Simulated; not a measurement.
## Single-point calculation of YbAgGe

- system: YbAgGe (P-62m, 9 atoms in the cell)
- method: DFT r2SCAN, scalar-relativistic, plane waves, PAW, no spin polarisation

The structure was built on a prototype by a generator; it need not be a known phase. Figures and captions count atoms from 1; the log counts them from 0 in places.

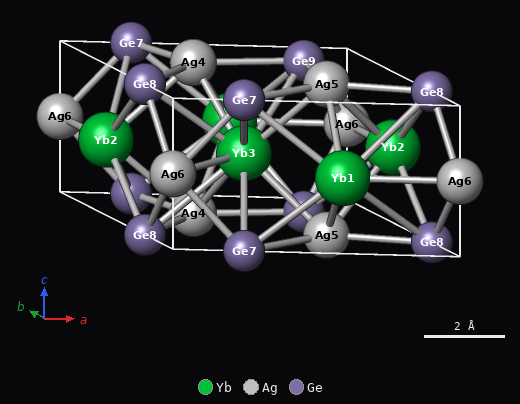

Fig. 1: The structure (ball-and-stick view of the cell of the calculation, seen slightly off an axis; atoms are numbered from 1 in the order of the input).

**Input**
```yaml
crystal:
  lattice:
    - [7.29884768, 0.0, 0.0]
    - [-3.64942384, 6.32098751, 0.0]
    - [0.0, 0.0, 3.90256307]
  atoms:
    - { symbol: Yb, position: [0.592, 0.0, 0.5] }
    - { symbol: Yb, position: [0.0, 0.592, 0.5] }
    - { symbol: Yb, position: [0.408, 0.408, 0.5] }
    - { symbol: Ag, position: [0.3333333333, 0.6666666667, 0.0] }
    - { symbol: Ag, position: [0.6666666667, 0.3333333333, 0.0] }
    - { symbol: Ag, position: [0.0, 0.0, 0.5] }
    - { symbol: Ge, position: [0.248, 0.0, 0.0] }
    - { symbol: Ge, position: [0.0, 0.248, 0.0] }
    - { symbol: Ge, position: [0.752, 0.752, 0.0] }
basis:
  ecutwfc: 500
kpoints:
  mp_grid: { grid: [3, 3, 6] }
hamiltonian:
  xc: r2scan
scf:
  occupations: { method: gaussian, width: 0.1 }
output:
  forces: true
  stress: true
  eigenvalues: true
```

Machine: 8 threads of Arm Neoverse V1, 24 GiB of memory available, shared host.

Launch command:
```bash
dft run input.yaml --threads 8 --pin off --max-ram 14336MiB --backend cpu --events-out ev --progress --plain --runs-dir out
```

**What the program printed**
```
Engine: dft, aarch64-unknown-linux-gnu
Pseudopotentials: kind: paw
Pseudopotential: Yb, paw, valence charge 24, recommended cutoff 500 eV (meta_gga), Yb.paw
Pseudopotential: Ag, paw, valence charge 19, recommended cutoff 500 eV (meta_gga), Ag.paw
Pseudopotential: Ge, paw, valence charge 14, recommended cutoff 500 eV (meta_gga), Ge.paw
Functional definition: r2SCAN
  parameter k0 = 0.174
  parameter k1 = 0.065
  parameter a1 = 4.9479
  exchange = r2scan_x(k0 = k0, k1 = k1, a1 = a1)
  correlation = r2scan_c
Crystal: 9 atoms, lattice volume = 180.048 Å³
Basis set: ecut = 500 eV, 4545 PW (Γ), exchange–correlation on 216×216×120 points (64 copies of the dense FFT grid, shifted against one another)
Bands: 103, of which v1, the nominal top of the filled ones, is band 86 counted from 1 (85 counted from 0)
Symmetry: 12 space group operations
Space group: P-62m (ITA 189), of the structure as read, at distance tolerance 5.6e-5 Å
k-points: 12 of 54 (time reversal used)
Non-local potential: Yb, projectors of the file, l = 0: 3, l = 1: 2, l = 2: 2, l = 3: 3
Non-local potential: Ag, projectors of the file, l = 0: 3, l = 1: 2, l = 2: 2, l = 3: 1
Non-local potential: Ge, projectors of the file, l = 0: 2, l = 1: 2, l = 2: 3, l = 3: 1
PAW form: soft (Blöchl's): semilocal exchange-correlation on the pseudo side does not see the compensation charge
PAW frozen core: Yb, regenerated for the run's functional (the file was generated under x = pbe(κ = 0.804, μ = 0.2195149727645171), c = pbe(β = 0.06672455060314922))
PAW frozen core: Ag, regenerated for the run's functional (the file was generated under x = pbe(κ = 0.804, μ = 0.2195149727645171), c = pbe(β = 0.06672455060314922))
PAW frozen core: Ge, regenerated for the run's functional (the file was generated under x = pbe(κ = 0.804, μ = 0.2195149727645171), c = pbe(β = 0.06672455060314922))
PAW one-centre angular grid: Yb, 2702 points (default); XC on 160 Gauss nodes
PAW one-centre angular grid: Ag, 590 points (default); XC on 160 Gauss nodes
PAW one-centre angular grid: Ge, 590 points (default); XC on 160 Gauss nodes
Initial density: superposition of atomic densities (neutral atoms: chi_scale 0, normalization atom), corrected by the library's trained network
Initial wavefunctions: pseudopotential atomic-orbital guess
Functional: x = r2scan, c = r2scan; τ floored in thin density (d = 2e-4 eV/Å³)
SCF iter   1: F=—  HF=-77141.535451 eV  |F-HF|=—  |Δ(HF+E_count)|=         —  Δρ=3.39e-2  dr2=1.81e0  dr2_τ=3.04e-2  ethr=1.77e-3  ⟨swp⟩=6.2  Hψ=5233  notcnv=0  defer=10
preconditioner: auto → Kerker (q_TF=auto, 2.705 Å⁻¹)  [metal: Δε(μ)=0.058 eV  Ē_g=14.473 eV  σ=0.100 eV  W_gap=0.30  n_scr=68 (ndim 8)  ℏωp=32.9 eV  f_vac=0.000  D(μ)=4.97/eV (n_scr^D=32)]
SCF iter   2: F=—  HF=-77146.507887 eV  |F-HF|=—  |Δ(HF+E_count)|=    4.97e0  Δρ=2.44e-1  dr2=9.99e1  dr2_τ=1.03e-1  ethr=1.06e-3  ⟨swp⟩=5.0  Hψ=3061  notcnv=0  defer=121  recentre
SCF iter   3: F=—  HF=-77141.519876 eV  |F-HF|=—  |Δ(HF+E_count)|=    4.99e0  Δρ=2.22e-2  dr2=7.69e-1  dr2_τ=6.08e-3  ethr=1.06e-3  ⟨swp⟩=3.8  Hψ=2862  notcnv=0  defer=83
SCF iter   4: F=—  HF=-77141.405997 eV  |F-HF|=—  |Δ(HF+E_count)|=   1.14e-1  Δρ=3.07e-3  dr2=1.92e-2  dr2_τ=8.21e-4  ethr=4.50e-4  ⟨swp⟩=2.2  Hψ=1773  notcnv=0  defer=115
SCF iter   5: F=—  HF=-77141.406865 eV  |F-HF|=—  |Δ(HF+E_count)|=   8.68e-4  Δρ=1.89e-3  dr2=7.49e-3  dr2_τ=1.12e-4  ethr=1.12e-5  ⟨swp⟩=2.0  Hψ=2057  notcnv=0  defer=115
SCF iter   6: F=—  HF=-77141.406849 eV  |F-HF|=—  |Δ(HF+E_count)|=   1.67e-5  Δρ=2.00e-3  dr2=8.94e-3  dr2_τ=3.33e-5  ethr=4.38e-6  ⟨swp⟩=1.1  Hψ=1118  notcnv=0  defer=115
SCF iter   7: F=—  HF=-77141.407236 eV  |F-HF|=—  |Δ(HF+E_count)|=   3.88e-4  Δρ=2.16e-3  dr2=8.71e-3  dr2_τ=1.28e-5  ethr=4.38e-6  ⟨swp⟩=1.9  Hψ=1187  notcnv=0  defer=115
SCF iter   8: F=—  HF=-77141.406852 eV  |F-HF|=—  |Δ(HF+E_count)|=   3.85e-4  Δρ=1.07e-3  dr2=2.02e-3  dr2_τ=1.74e-6  ethr=4.38e-6  ⟨swp⟩=1.0  Hψ=1114  notcnv=0  defer=115
SCF iter   9: F=—  HF=-77141.406739 eV  |F-HF|=—  |Δ(HF+E_count)|=   1.13e-4  Δρ=3.50e-4  dr2=2.11e-4  dr2_τ=2.15e-7  ethr=1.18e-6  ⟨swp⟩=1.1  Hψ=1117  notcnv=0  defer=115
SCF iter  10: F=—  HF=-77141.406757 eV  |F-HF|=—  |Δ(HF+E_count)|=   1.85e-5  Δρ=1.12e-4  dr2=2.16e-5  dr2_τ=5.54e-8  ethr=1.23e-7  ⟨swp⟩=2.0  Hψ=1451  notcnv=0  defer=115
SCF iter  11: F=—  HF=-77141.406912 eV  |F-HF|=—  |Δ(HF+E_count)|=   1.55e-4  Δρ=2.16e-5  dr2=1.13e-6  dr2_τ=5.56e-8  ethr=1.26e-8  ⟨swp⟩=2.1  Hψ=1558  notcnv=0  defer=115
SCF iter  12: F=—  HF=-77141.406912 eV  |F-HF|=—  |Δ(HF+E_count)|=   3.74e-7  Δρ=3.84e-5  dr2=2.36e-6  dr2_τ=5.07e-9  ethr=6.62e-10  ⟨swp⟩=2.0  Hψ=2131  notcnv=0  defer=115
SCF iter  13: F=-77141.406912 eV  HF=-77141.406912 eV  |F-HF|=4.54e-9  |Δ(HF+E_count)|=   1.35e-7  Δρ=4.49e-6  dr2=4.34e-8  dr2_τ=2.16e-9  ethr=5.85e-11  ⟨swp⟩=10.2  Hψ=7209  notcnv=0
SCF 1 converged in 13 iterations: F = -77141.406912 eV  dr2 = 4.34e-8
  greatest PAW one-centre occupation: 1.000 electrons in one spin orbital (limit 2), on the Ag atom at site 4 (counted from 0), in its partial waves of l = 0
```

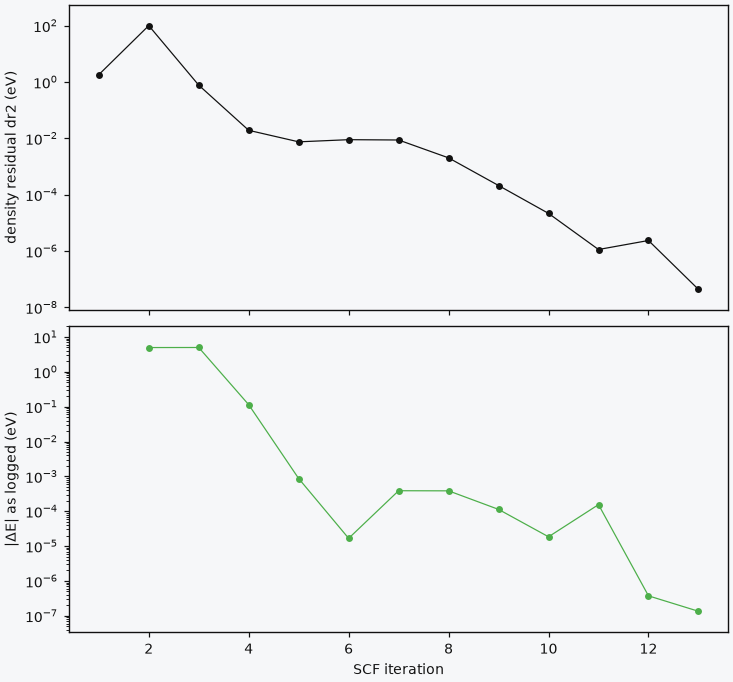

Fig. 2: Convergence of the self-consistent field: density residual dr2 and size of the energy change against the SCF iteration. The residual falls unevenly and jumps up by a factor of two or more 2 times on the way down.

```
SCF converged after 13 iterations
Free energy (F): -77141.406912 eV
Harris-Foulkes:  -77141.406912 eV  (|F-HF|=4.54e-9)
Internal energy: -77141.365952 eV  (E = F + TS)
E sigma→0 (E₀):  -77141.386432 eV
Entropy (-TS):   -0.040960 eV (-4.551 meV/atom)
Fermi energy:    15.122530 eV
--- Per-component energies (eV) ---
  E_band       = -833.485764
  E_kinetic    = 2999.156602
  E_local      = -29928.948068  (includes V_loc(G=0)·N_el)
  E_nonlocal   = 3110.152639
  E_hartree    = 13220.233715
  E_xc         = -1236.306273
  E_vxc        = -1698.592986  (∫ρ·V_xc dr)
  E_paw        = -39941.193548  (= ΣΔE_a)
  E_vpaw       = -1868.674113  (= ΣTr[D̂ρ^β])
  E_aug_tail   = 0.000240  (compensation charges beyond the density's cutoff)
  E_vtau       = 112.947708  (kinetic-family band-sum trace: ∫τ·v_τ [+ j·A + Jᵃ·Aᵃ] dr)
  E_ewald      = -25362.223649
  E_core_change = -2.237611  (= ΣΔE_core)
  E_smearing   = -0.040960  (= −TS)
  E_closure    = 0.000000  (closes the sum)
  Σ components = -77141.406912   (vs F -77141.406912, Δ=0.00e0)
--- Forces (eV/Å), atoms counted from 1 ---
  atom   1  Yb     0.08125147    -0.00000000     0.00000000
  atom   2  Yb    -0.04062574     0.07036584     0.00000000
  atom   3  Yb    -0.04062574    -0.07036584     0.00000000
  atom   4  Ag     0.00000000    -0.00000000     0.00000000
  atom   5  Ag     0.00000000     0.00000000     0.00000000
  atom   6  Ag    -0.00000000     0.00000000     0.00000000
  atom   7  Ge     0.44109132    -0.00000000     0.00000000
  atom   8  Ge    -0.22054566     0.38199629     0.00000000
  atom   9  Ge    -0.22054566    -0.38199629     0.00000000
  max |Σ_I F_I| component: 1.39e-16 eV/Å
--- Stress (GPa, compression-positive) ---
        3.135788       0.000000       0.000000
       -0.000000       3.135788       0.000000
        0.000000       0.000000       4.437625
  P = ⅓ Tr σ = 3.5697 GPa (35.697 kbar)
--- Band table (eV; the first three rows and the last of 12) ---
  k-point 0: bands = ["-80.6323", "-80.5322", "-80.5322", "-43.2437", "-43.2076", "-43.2076", "-43.1515", "-43.1514", "-43.1018", "-43.1018", "-43.1011", "-43.1011", "-37.8964", "-37.8900", "-37.8900", "-9.9365", "-9.9129", "-9.9124", "-9.9124", "-9.9062", "-9.9062", "-9.8856", "-9.8856", "-9.8699", "-9.8611", "-9.8599", "-9.8599", "-9.8523", "-9.8523", "-9.8437", "-9.7403", "-9.6865", "-9.6865", "-9.6249", "-9.6024", "-9.5906", "-9.5906", "-9.5653", "-9.5653", "3.8746", "6.2412", "6.2412", "8.3070", "8.8977", "8.9915", "8.9915", "9.0905", "9.0905", "9.2049", "9.2797", "9.2797", "9.3589", "9.3589", "9.5166", "9.5166", "9.9845", "9.9845", "10.2157", "11.2407", "11.2407", "11.4993", "14.2971", "14.6639", "14.6639", "14.7004", "14.7276", "14.7454", "14.7471", "14.7471", "14.7552", "14.7552", "14.7632", "14.8058", "14.8185", "14.8185", "14.8198", "14.8198", "14.8203", "14.8261", "14.8261", "14.8376", "14.8376", "15.2219", "15.8248", "15.8248", "16.1849", "16.6063", "16.6457", "16.6457", "17.1311", "17.7480", "17.7480", "18.1680", "18.8138", "19.2575", "19.4133", "19.4133", "20.2205", "20.2205", "20.5053", "20.5054", "21.9962", "21.9962"]
  k-point 1: bands = ["-80.6323", "-80.5322", "-80.5322", "-43.2442", "-43.2076", "-43.2076", "-43.1521", "-43.1519", "-43.1017", "-43.1017", "-43.1011", "-43.1011", "-37.8954", "-37.8895", "-37.8895", "-9.9361", "-9.9164", "-9.9141", "-9.9141", "-9.9057", "-9.9057", "-9.8858", "-9.8858", "-9.8724", "-9.8706", "-9.8706", "-9.8592", "-9.8529", "-9.8475", "-9.8475", "-9.7214", "-9.6764", "-9.6764", "-9.6603", "-9.6187", "-9.6187", "-9.5952", "-9.5607", "-9.5607", "4.1417", "6.2447", "6.2447", "8.5328", "8.8457", "8.8457", "9.0382", "9.1406", "9.1406", "9.3157", "9.3217", "9.3217", "9.3688", "9.3688", "9.4718", "9.4718", "10.1214", "10.1214", "10.2928", "11.4479", "11.6100", "11.6100", "12.8077", "14.5598", "14.5598", "14.6878", "14.7374", "14.7458", "14.7458", "14.7468", "14.7592", "14.7682", "14.7682", "14.7986", "14.7986", "14.8013", "14.8151", "14.8151", "14.8168", "14.8227", "14.8227", "14.8322", "14.8322", "14.8595", "15.3686", "15.3686", "16.0084", "16.4178", "16.4178", "16.7153", "17.2429", "17.9904", "17.9904", "18.5367", "18.5925", "18.5925", "18.5987", "20.1268", "20.1268", "20.3833", "21.1168", "21.1168", "21.8123", "21.8123"]
  k-point 2: bands = ["-80.6322", "-80.5322", "-80.5321", "-43.2452", "-43.2075", "-43.2075", "-43.1533", "-43.1528", "-43.1015", "-43.1015", "-43.1010", "-43.1010", "-37.8934", "-37.8885", "-37.8885", "-9.9388", "-9.9180", "-9.9154", "-9.9154", "-9.9078", "-9.9078", "-9.8943", "-9.8943", "-9.8814", "-9.8735", "-9.8735", "-9.8603", "-9.8599", "-9.8458", "-9.8458", "-9.7232", "-9.6902", "-9.6702", "-9.6702", "-9.6597", "-9.6597", "-9.5852", "-9.5532", "-9.5532", "4.8105", "6.2359", "6.2359", "8.8530", "8.8530", "9.0224", "9.1429", "9.1429", "9.2474", "9.2754", "9.2754", "9.3635", "9.3635", "9.4602", "9.4602", "9.5270", "10.3185", "10.3185", "10.6465", "10.7600", "11.4120", "12.4867", "12.4867", "13.7510", "13.7510", "14.4011", "14.7422", "14.7425", "14.7495", "14.7495", "14.7661", "14.7685", "14.7685", "14.7914", "14.7914", "14.7942", "14.7966", "14.7966", "14.7992", "14.8096", "14.8124", "14.8124", "14.8372", "14.8372", "14.9060", "14.9060", "14.9627", "16.0153", "16.7421", "16.7421", "17.7191", "17.8348", "17.8348", "18.2451", "18.2451", "18.9175", "19.1515", "19.1515", "19.5226", "20.5187", "21.0654", "21.0654", "21.4250", "22.2249"]
  k-point 11: bands = ["-80.6322", "-80.5321", "-80.5321", "-43.2457", "-43.2075", "-43.2075", "-43.1536", "-43.1536", "-43.1014", "-43.1012", "-43.1012", "-43.1009", "-37.8901", "-37.8901", "-37.8881", "-9.9470", "-9.9275", "-9.9275", "-9.9272", "-9.9065", "-9.9065", "-9.8865", "-9.8865", "-9.8716", "-9.8716", "-9.8619", "-9.8618", "-9.8606", "-9.8448", "-9.8448", "-9.7324", "-9.7324", "-9.6840", "-9.6597", "-9.6597", "-9.6442", "-9.5730", "-9.5713", "-9.5713", "5.3096", "6.2136", "6.2136", "8.8843", "8.8843", "8.8906", "9.0524", "9.0524", "9.2917", "9.3157", "9.3157", "9.4013", "9.4035", "9.5180", "9.5194", "9.5194", "10.2808", "10.2808", "10.4714", "11.9922", "11.9922", "12.3546", "12.3546", "12.4959", "14.3876", "14.5080", "14.5080", "14.6456", "14.6456", "14.7655", "14.7734", "14.7734", "14.7746", "14.7790", "14.7790", "14.7801", "14.7823", "14.7823", "14.8051", "14.8051", "14.8149", "14.8354", "14.8357", "14.8491", "14.8491", "14.9787", "14.9787", "15.1763", "15.3601", "15.3601", "17.0375", "17.3803", "17.3803", "18.1632", "18.9743", "18.9743", "19.1073", "21.0693", "21.3825", "21.4033", "21.4033", "21.6944", "21.9606", "21.9606"]
```

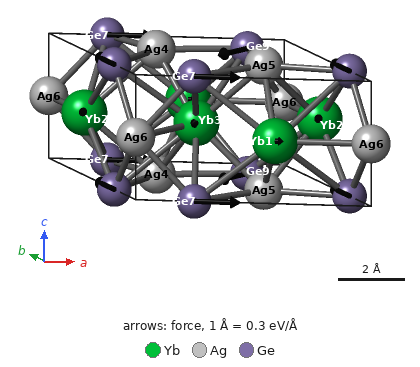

Fig. 3: Forces on the atoms as black arrows (ball-and-stick view of the cell of the calculation, seen slightly off an axis; atoms are numbered from 1 in the order of the input). The largest act on all 3 Ge atoms (0.44 eV/Å). The geometry is not a stationary point of this energy.

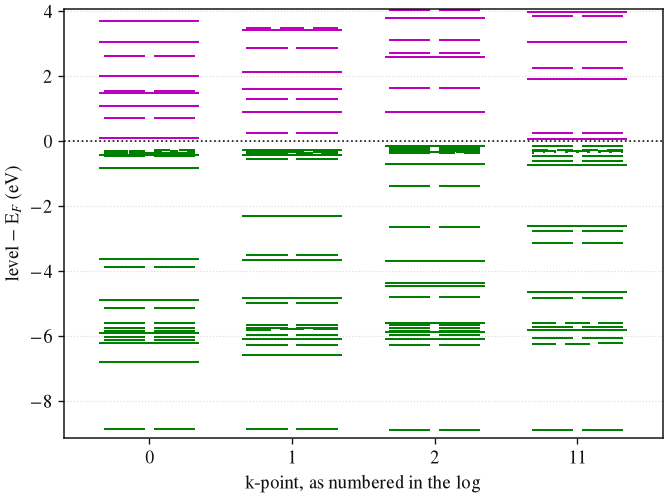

Fig. 4: Kohn–Sham levels near the Fermi level (dotted) at the few k-points that the log prints; levels within 0.02 eV of each other stand side by side. The system is metallic on the full mesh.

**Results in brief**

| quantity | value |
| --- | --- |
| outcome | converged |
| space group (tolerance 0.01 Å) | P-62m (189) |
| electrons treated | 171 |
| free energy | −77141.4069 eV |
| Fermi energy | 15.123 eV |
| gap on the k-point mesh | none (metallic) |
| pressure | 3.57 GPa |
| largest force (length of the vector) | 0.441 eV/Å |
| wall time | 9.6 s (CPU time 69 s) |
| peak memory | 1.5 GiB |
